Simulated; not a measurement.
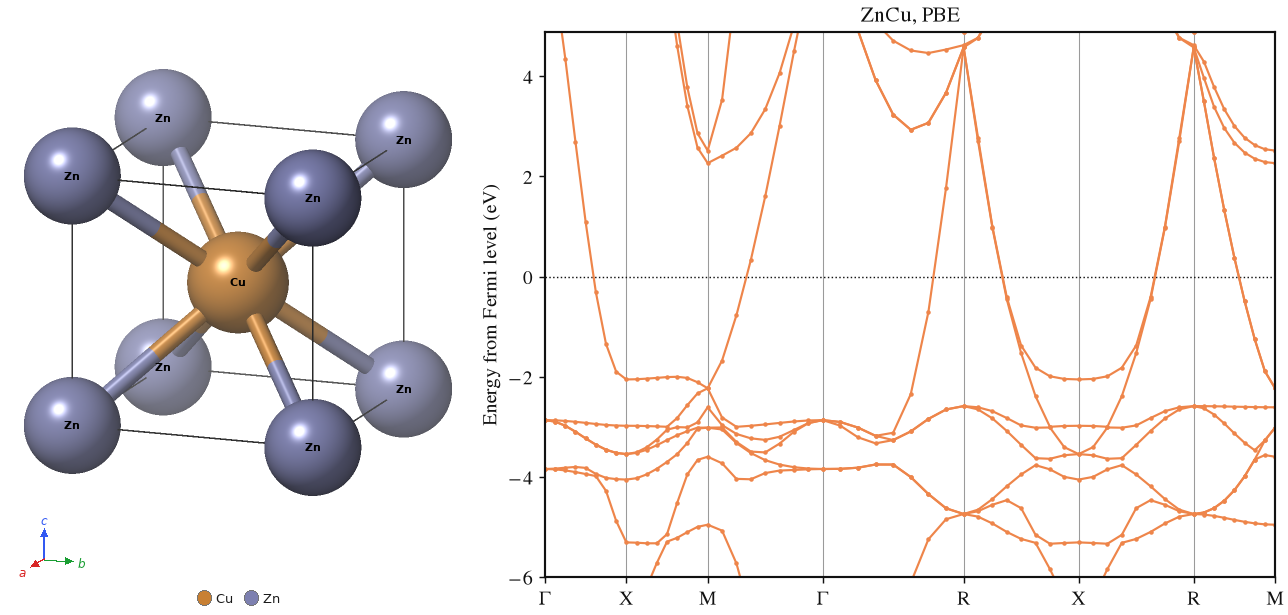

Band structure, beside the structure. Energies are counted from the Fermi level. The path runs straight from each named point to the next.

The material is ZnCu, space group Pm-3m, 2 atoms in the cell, a structure borrowed from another compound; a = 2.85 Å, b = 2.85 Å, c = 2.85 Å, α = 90.00°, β = 90.00°, γ = 90.00°.

Computed with an electronic-structure code: DFT with PBE, PAW plane waves, no spin polarisation, 12×12×12 k mesh.

Does this material conduct, going by its bands?

A metal: 2 bands cross the Fermi level along this path.

Which levels at M lie nearest to the Fermi level?

At M the nearest levels lie 2.23 eV below and 2.27 eV above the Fermi level.

The structure was built from a prototype or by substitution, so it need not be a known phase. The cell is at 19 GPa in this functional.

Run time: the run behind this (2 atoms in its input) took 21 s of wall time on one thread (processor not recorded). The program was a development build.
